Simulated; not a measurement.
## Geometry relaxation, with input and output: LaC2 (part 2 of 2)

Continued. System: LaC2 (I4/mmm, 3 atoms in the cell). Method: DFT PBE, scalar-relativistic, plane waves, PAW, no spin polarisation; cutoff 420 eV, 8×8×8 k-mesh, Gaussian smearing of 0.05 eV.

Geometry of the input (Å; fractional positions):
```
-1.9791  1.9791  3.2459
1.9791  -1.9791  3.2459
1.9791  1.9791  -3.2459
La 0.0000  0.0000  0.0000
C  0.4060  0.4060  0.0000
C  0.5940  0.5940  0.0000
```

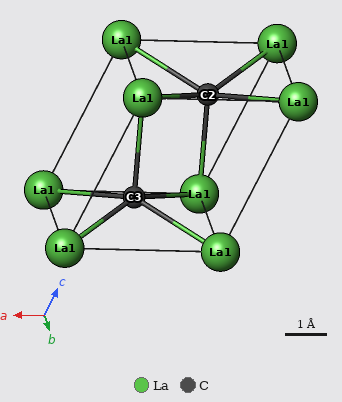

**Figure 1.** The geometry at step 2 of the log (ball-and-stick view of the reduced cell, seen at an oblique angle; atoms are numbered from 1 in the order of the input).

The program's output, continued:
```
SCF iter   1: F=—  HF=-6752.472094 eV  |F-HF|=—  |Δ(HF+E_count)|=         —  Δρ=2.09e-3  dr2=2.53e-3  ethr=1.32e-5  ⟨swp⟩=1.4  Hψ=7453  notcnv=0
preconditioner: auto → none  [insulator: Δε(μ)=0.064 eV  Ē_g=11.309 eV  σ=0.050 eV  W_gap=0.60  n_scr=14 (ndim 8)  ℏωp=21.5 eV  f_vac=0.000  D(μ)=0.89/eV (n_scr^D=0)  ε∞_Penn≈4.6]
SCF iter   2: F=—  HF=-6752.471317 eV  |F-HF|=—  |Δ(HF+E_count)|=   7.76e-4  Δρ=9.17e-4  dr2=3.56e-4  ethr=1.32e-5  ⟨swp⟩=2.2  Hψ=1336  notcnv=0
SCF iter   3: F=—  HF=-6752.471260 eV  |F-HF|=—  |Δ(HF+E_count)|=   5.76e-5  Δρ=4.90e-4  dr2=9.84e-5  ethr=1.87e-6  ⟨swp⟩=2.0  Hψ=1232  notcnv=0
SCF iter   4: F=—  HF=-6752.471236 eV  |F-HF|=—  |Δ(HF+E_count)|=   2.36e-5  Δρ=1.54e-4  dr2=4.09e-6  ethr=5.18e-7  ⟨swp⟩=2.0  Hψ=1092  notcnv=0
SCF iter   5: F=-6752.471236 eV  HF=-6752.471236 eV  |F-HF|=1.56e-8  |Δ(HF+E_count)|=   2.61e-7  Δρ=1.55e-5  dr2=3.68e-8  ethr=1.58e-9  ⟨swp⟩=4.3  Hψ=4554  notcnv=0
SCF 4 converged in 5 iterations: F = -6752.471236 eV  dr2 = 3.68e-8
relax step   4: F+E_penalty+E_count = -6752.47123623 eV  Δ(F+E_penalty+E_count) = -8.878e-3 eV  max|allowed force component| = 4.758e-2 eV/Å  Δτ_max = 0.0076 Å  P = +0.898 GPa  Ω = 50.855 Å³  fix = [volume]  reactions: volume +0.898 GPa  (5 SCF iters, dr2 threshold 3.00e-7 eV, accepted)
iter 1 solved again at ethr=9.00e-8 eV; its pass at ethr=3.10e-3 eV (dr2=1.71e-5 eV) is discarded
SCF iter   1: F=—  HF=-6752.471264 eV  |F-HF|=—  |Δ(HF+E_count)|=         —  Δρ=1.83e-4  dr2=1.85e-5  ethr=9.00e-8  ⟨swp⟩=2.0  Hψ=6431  notcnv=0
preconditioner: auto → none  [insulator: Δε(μ)=0.064 eV  Ē_g=11.290 eV  σ=0.050 eV  W_gap=0.56  n_scr=14 (ndim 8)  ℏωp=21.5 eV  f_vac=0.000  D(μ)=0.82/eV (n_scr^D=0)  ε∞_Penn≈4.6]
SCF iter   2: F=—  HF=-6752.471256 eV  |F-HF|=—  |Δ(HF+E_count)|=   8.12e-6  Δρ=7.70e-5  dr2=4.34e-6  ethr=9.00e-8  ⟨swp⟩=2.0  Hψ=1151  notcnv=0
SCF iter   3: F=—  HF=-6752.471255 eV  |F-HF|=—  |Δ(HF+E_count)|=   1.09e-6  Δρ=3.27e-5  dr2=2.41e-7  ethr=2.28e-8  ⟨swp⟩=2.0  Hψ=1093  notcnv=0
SCF iter   4: F=-6752.471255 eV  HF=-6752.471255 eV  |F-HF|=3.40e-9  |Δ(HF+E_count)|=   2.15e-8  Δρ=9.27e-6  dr2=1.49e-8  ethr=7.45e-10  ⟨swp⟩=5.5  Hψ=3930  notcnv=0
SCF 5 converged in 4 iterations: F = -6752.471255 eV  dr2 = 1.49e-8
relax step   5: F+E_penalty+E_count = -6752.47125472 eV  Δ(F+E_penalty+E_count) = -1.849e-5 eV  max|allowed force component| = 6.765e-3 eV/Å  Δτ_max = 0.0005 Å  P = +0.836 GPa  Ω = 50.855 Å³  energy of the carried Pulay correction = +4.478e-17 eV  fix = [volume]  reactions: volume +0.836 GPa  (4 SCF iters, dr2 threshold 1.42e-7 eV, accepted)
Initial wavefunctions: pseudopotential atomic-orbital guess (no wavefunctions were taken with the density)
iter 1 solved again at ethr=1.54e-7 eV; its pass at ethr=3.10e-3 eV (dr2=2.92e-5 eV) is discarded
SCF iter   1: F=—  HF=-6752.471248 eV  |F-HF|=—  |Δ(HF+E_count)|=         —  Δρ=3.79e-5  dr2=7.79e-8  ethr=1.54e-7  ⟨swp⟩=3.9  Hψ=6627  notcnv=0
preconditioner: auto → none  [insulator: Δε(μ)=0.064 eV  Ē_g=11.291 eV  σ=0.050 eV  W_gap=0.56  n_scr=14 (ndim 8)  ℏωp=21.5 eV  f_vac=0.000  D(μ)=0.81/eV (n_scr^D=0)  ε∞_Penn≈4.6]
SCF iter   2: F=—  HF=-6752.471247 eV  |F-HF|=—  |Δ(HF+E_count)|=   1.58e-6  Δρ=1.91e-5  dr2=1.90e-8  ethr=4.10e-10  ⟨swp⟩=2.7  Hψ=1349  notcnv=0
SCF iter   3: F=—  HF=-6752.471247 eV  |F-HF|=—  |Δ(HF+E_count)|=   1.50e-7  Δρ=8.53e-7  dr2=4.65e-10  ethr=1.00e-10  ⟨swp⟩=2.0  Hψ=1207  notcnv=0
SCF iter   4: F=-6752.471247 eV  HF=-6752.471247 eV  |F-HF|=3.27e-11  |Δ(HF+E_count)|=  4.18e-11  Δρ=4.39e-7  dr2=8.17e-11  ethr=1.42e-12  ⟨swp⟩=5.2  Hψ=3227  notcnv=0
SCF 6 converged in 4 iterations: F = -6752.471247 eV  dr2 = 8.17e-11
relax step   6: F+E_penalty+E_count = -6752.47124675 eV  Δ(F+E_penalty+E_count) = +7.968e-6 eV  max|allowed force component| = 7.649e-3 eV/Å  Δτ_max = 0.0000 Å  P = +0.819 GPa  Ω = 50.855 Å³  fix = [volume]  reactions: volume +0.819 GPa  stress off target by 1.88e-2 GPa on what of the cell is left free  SCF on the basis re-selected at this cell (its energy is not comparable with the rows above)  (4 SCF iters)
basis re-selected at this cell: Δ(F+E_penalty+E_count) = +7.968e-6 eV, ΔP = -0.016 GPa vs the last step (what re-selecting the basis moved, of the pressure what is left beyond the Pulay correction that the steps carried, after the strain that the cell walked since its last selection, with what the two solves' SCF thresholds leave and, on support functions, any second-order correction that the steps lacked; it is no measure of the basis error at this ecutwfc). This SCF's stress stands 1.88e-2 GPa from its target on what of the cell is left free (relax.cell.stress_tol is 1.50e-1 GPa) and its largest allowed force component is 7.65e-3 eV/Å (relax.f_tol is 1.50e-2 eV/Å): within both
SCF converged after 4 iterations
Free energy (F): -6752.471247 eV
Harris-Foulkes:  -6752.471247 eV  (|F-HF|=3.27e-11)
Internal energy: -6752.470230 eV  (E = F + TS)
E sigma→0 (E₀):  -6752.470739 eV
Entropy (-TS):   -0.001016 eV (-0.339 meV/atom)
Fermi energy:    10.450009 eV
--- Per-component energies (eV) ---
  E_band       = -27.409160
  E_kinetic    = 365.417014
  E_local      = -510.615704  (includes V_loc(G=0)·N_el)
  E_nonlocal   = 151.736440
  E_hartree    = 153.810076
  E_xc         = -234.402829
  E_vxc        = -265.067713  (∫ρ·V_xc dr)
  E_paw        = -5614.532495  (= ΣΔE_a)
  E_vpaw       = -76.499347  (= ΣTr[D̂ρ^β])
  E_aug_tail   = 0.000012  (compensation charges beyond the density's cutoff)
  E_ewald      = -1063.882745
  E_smearing   = -0.001016  (= −TS)
  E_closure    = -0.000000  (closes the sum)
  Σ components = -6752.471247   (vs F -6752.471247, Δ=0.00e0)
--- Forces (eV/Å), atoms counted from 1 ---
  atom   1  La    -0.00000000     0.00000000     0.00000000
  atom   2  C      0.00000000     0.00000000     0.00764946
  atom   3  C     -0.00000000     0.00000000    -0.00764946
  max |Σ_I F_I| component: 6.94e-17 eV/Å
--- Stress (GPa, compression-positive) ---
        0.828794       0.000000       0.000000
        0.000000       0.828794       0.000000
        0.000000      -0.000000       0.800536
  P = ⅓ Tr σ = 0.8194 GPa (8.194 kbar)
--- Band table (eV; the first three rows and the last of 59) ---
  k-point 0: bands = ["-22.0422", "-5.5738", "-5.5738", "-5.4308", "-4.2938", "5.4577", "5.6594", "7.2627", "7.2627", "10.3602", "10.3602", "11.0623", "12.3230", "12.9227"]
  k-point 1: bands = ["-22.0246", "-5.9930", "-5.6425", "-5.4624", "-3.8035", "5.3470", "5.6782", "6.6264", "7.2034", "9.8728", "10.9637", "11.5857", "12.5492", "12.8588"]
  k-point 2: bands = ["-21.9825", "-6.3874", "-5.8045", "-5.5400", "-3.4843", "5.2331", "5.6137", "6.4652", "7.1927", "9.0565", "12.0692", "12.3616", "12.6985", "12.7936"]
  k-point 58: bands = ["-21.9803", "-6.1543", "-5.7330", "-5.7330", "-4.2087", "4.9894", "7.0774", "7.0774", "7.7438", "9.8015", "12.7114", "12.7338", "12.7718", "12.7718"]
--- Relaxed structure (5 steps of the walk, 5 accepted, 1 SCFs on fresh bases) ---
  F+E_penalty+E_count = -6752.47124675 eV   max|allowed force component| = 7.649e-3 eV/Å   (the final SCF, on the basis selected at the relaxed cell)
  cell:  # Å, volume = 50.8554 Å³
    - [-1.9686529939987967, 1.9686529939987967, 3.280490163806087]
    - [1.9686529939987967, -1.9686529939987967, 3.280490163806087]
    - [1.9686529939987967, 1.9686529939987967, -3.280490163806087]
  atoms:
    - { symbol: La, position: [-1.8175810304254207e-33, -1.7162130990302723e-33, 2.6355662162738577e-34] }
    - { symbol: C, position: [0.401339319109925, 0.401339319109925, -7.777503952327015e-35] }
    - { symbol: C, position: [0.5986606808900751, 0.5986606808900751, -2.1792287207038e-34] }
```

Trajectory as extended XYZ (Å, eV, eV/Å), 6 frames, from step=1 to step=6:
```
3
Lattice="-1.9791 1.9791 3.2459 1.9791 -1.9791 3.2459 1.9791 1.9791 -3.2459" Properties=species:S:1:pos:R:3:forces:R:3 step=1 energy=-6752.28105 pressure_GPa=7.59
La    0.0000    0.0000    0.0000    0.0000   0.0000   0.0000
C     0.0000    0.0000    2.6357    0.0000   0.0000  -5.4704
C     0.0000    0.0000    3.8562    0.0000   0.0000   5.4704
3
Lattice="-1.9624 1.9624 3.3014 1.9624 -1.9624 3.3014 1.9624 1.9624 -3.3014" Properties=species:S:1:pos:R:3:forces:R:3 step=2 energy=-6752.45772 pressure_GPa=1.93
La    0.0000    0.0000    0.0000    0.0000   0.0000   0.0000
C     0.0000    0.0000    2.6631    0.0000   0.0000  -1.1787
C     0.0000    0.0000    3.9398    0.0000   0.0000   1.1787
3
Lattice="-1.9799 1.9799 3.2433 1.9799 -1.9799 3.2433 1.9799 1.9799 -3.2433" Properties=species:S:1:pos:R:3:forces:R:3 step=3 energy=-6752.46236 pressure_GPa=1.40
La    0.0000    0.0000    0.0000    0.0000   0.0000   0.0000
C     0.0000    0.0000    2.5962    0.0000   0.0000   0.1399
C     0.0000    0.0000    3.8904    0.0000   0.0000  -0.1399
3
Lattice="-1.9686 1.9686 3.2805 1.9686 -1.9686 3.2805 1.9686 1.9686 -3.2805" Properties=species:S:1:pos:R:3:forces:R:3 step=4 energy=-6752.47124 pressure_GPa=0.90
La    0.0000    0.0000    0.0000    0.0000   0.0000   0.0000
C     0.0000    0.0000    2.6337    0.0000   0.0000  -0.0476
C     0.0000    0.0000    3.9274    0.0000   0.0000   0.0476
3
Lattice="-1.9687 1.9687 3.2805 1.9687 -1.9687 3.2805 1.9687 1.9687 -3.2805" Properties=species:S:1:pos:R:3:forces:R:3 step=5 energy=-6752.47126 pressure_GPa=0.84
La    0.0000    0.0000    0.0000    0.0000   0.0000   0.0000
C     0.0000    0.0000    2.6332    0.0000   0.0000   0.0068
C     0.0000    0.0000    3.9278    0.0000   0.0000  -0.0068
3
Lattice="-1.9687 1.9687 3.2805 1.9687 -1.9687 3.2805 1.9687 1.9687 -3.2805" Properties=species:S:1:pos:R:3:forces:R:3 step=6 energy=-6752.47125 pressure_GPa=0.82
La    0.0000    0.0000    0.0000    0.0000   0.0000   0.0000
C     0.0000    0.0000    2.6332    0.0000   0.0000   0.0076
C     0.0000    0.0000    3.9278    0.0000   0.0000  -0.0076
```

Summary:

```csv
quantity,value
outcome,converged
space group (tolerance 0.01 Å),I4/mmm (139)
electrons treated,19
free energy,−6752.4712 eV
Fermi energy,10.450 eV
gap on the k-point mesh,none (metallic)
pressure,0.82 GPa
final volume,50.86 Å³
largest force (length of the vector) at the end,0.008 eV/Å
final cell,"a = 4.303 Å, b = 4.303 Å, c = 4.303 Å, α = 125.54°, β = 125.54°, γ = 80.64°"
hardware,"4 threads of Arm Neoverse V2, 24 GiB of memory available, shared host"
wall time,4.4 s (CPU time 16 s)
peak memory,0.39 GiB
```
